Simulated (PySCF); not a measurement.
**C7H9NO2: density, localisation and related maps**

The calculation's input:

```
{"job": {"xc": "PBE0", "basis": "pcSseg-1", "kind": "nmr", "pop": true}, "charge": 0, "multiplicity": 1}
C     -2.765412    -0.592944    -0.368798
C     -1.958528     0.702668    -0.444056
N     -0.605851     0.502314     0.005631
C     -0.184278     0.587875     1.300803
C      1.138306     0.262910     1.359483
C      1.542058    -0.043266     0.034271
C      2.857974    -0.443395    -0.431912
O      3.145526    -0.708636    -1.576745
O      3.774173    -0.498950     0.556717
C      0.425849     0.114348    -0.766512
H     -3.782438    -0.419741    -0.709688
H     -2.796757    -0.960381     0.654158
H     -2.310504    -1.356413    -0.995207
H     -1.931922     1.064382    -1.475458
H     -2.424738     1.468994     0.181639
H     -0.858750     0.882621     2.080941
H      1.765182     0.239973     2.226924
H      4.627038    -0.771113     0.185664
H      0.333267    -0.021996    -1.825318
```

Launched as:

```sh
OMP_NUM_THREADS=1 python ens_run.py task.json out
```

Geometry: GFN2-xTB.

All numbers below come from PBE0/pcSseg-1, SCF density, gas phase, non-relativistic in PySCF 2.14.0.

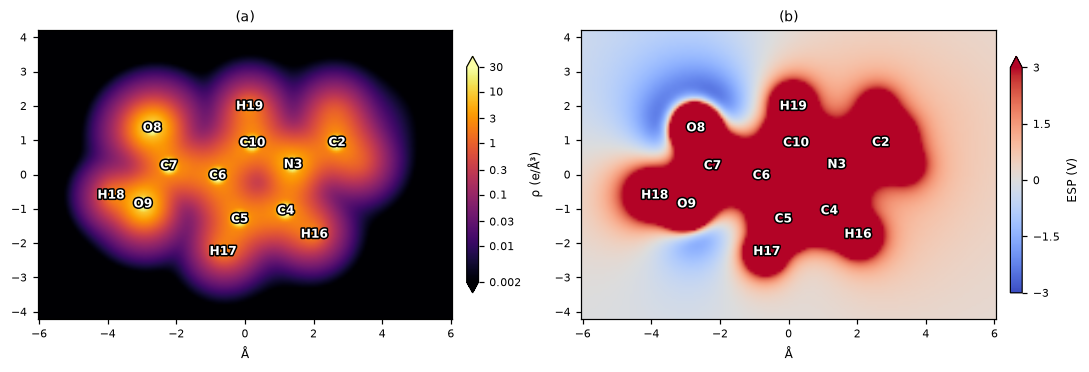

Figure 1. (a) electron density; (b) molecular electrostatic potential on the plane of atoms C4, C5 and C6.

### Describe what can be read from this map.

The plane passes through C, N, O and H nuclei.
C–O (1.21 Å): ρ at the midpoint is about 3.3 e/Å³.
C–N (1.35 Å): ρ at the midpoint is about 2.4 e/Å³.
C–C (1.36 Å): ρ at the midpoint is about 2.2 e/Å³.
O–H (0.97 Å): ρ is about 3.7 e/Å³ halfway.
C–O (1.35 Å): ρ at the midpoint is about 2.4 e/Å³, with its minimum of 2.1 e/Å³ about 0.5 Å from C.
In this plane, outside the dense part of the molecule, the potential is most negative (−2.4 V) near O8.

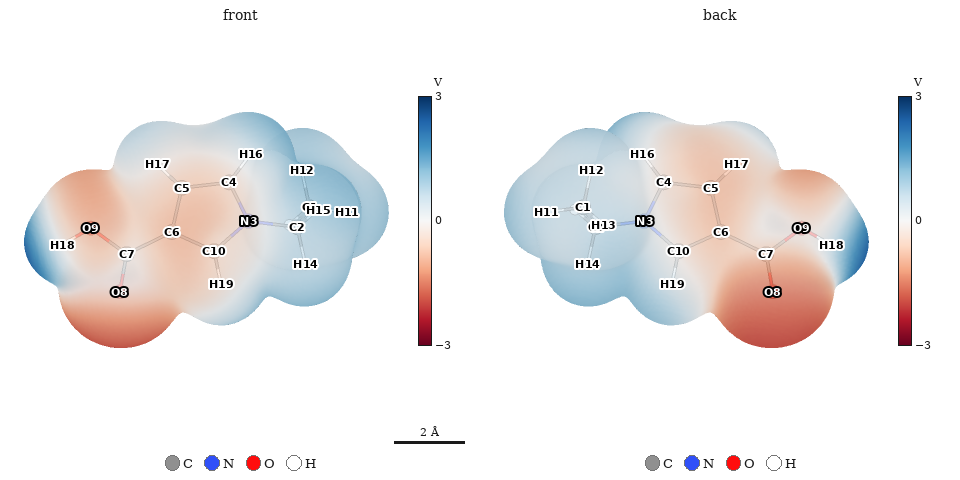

Figure 2. The electrostatic potential painted on the density surface at 0.002 e/bohr³, seen from the front and from behind; red is negative and blue positive.

### Describe the electrostatic potential map.

The most negative region (about −1.9 V, or −44 kcal/mol for a unit charge) lies over O8, the most positive (about +2.2 V, or +51 kcal/mol for a unit charge) over H18. O8 is a likely acceptor of a hydrogen bond.

Time and hardware: the PBE0/pcSseg-1 NMR shielding run behind this (19 atoms in its input) took 47 s of wall time on one thread of Arm Neoverse V1, with a peak memory of 0.95 GiB. The host was shared with other jobs.
